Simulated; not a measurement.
# Density of states of liquid (K,Li)₂CO₃ at 1100 K

Liquid (K,Li)₂CO₃ at 1100 K. The cell, 102 atoms, is a snapshot of molecular dynamics with a classical force field. A PBE calculation by the program (a plane-wave cutoff of 420 eV and the Γ point alone). The curves show what each element contributes.

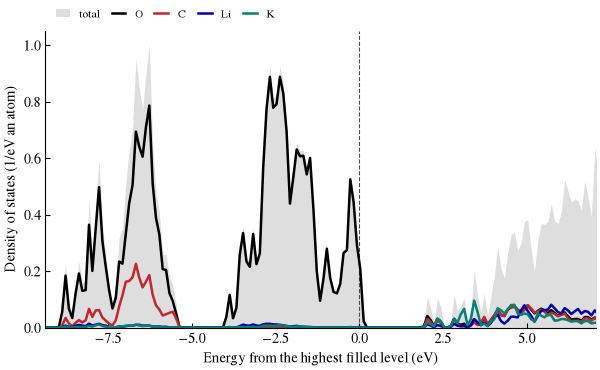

Filled and empty levels are 2.1 eV apart. Only the Γ point was run; other k-points may narrow this a little. The uppermost 1.5 eV of filled states are almost all O p. The coloured curves come from projections on atomic orbitals, which miss part of the empty states. Gaps from PBE are as a rule too small. Another cell of the same composition would give somewhat different levels, above all at the edges of the gap, where single levels can stand apart from the rest.

The run (SCF and DOS, PBE, K13Li21C17O51, 102 atoms, k-mesh 1×1×1, cutoff 420 eV) took 11 s on 8 threads of Arm Neoverse V2, shared host.
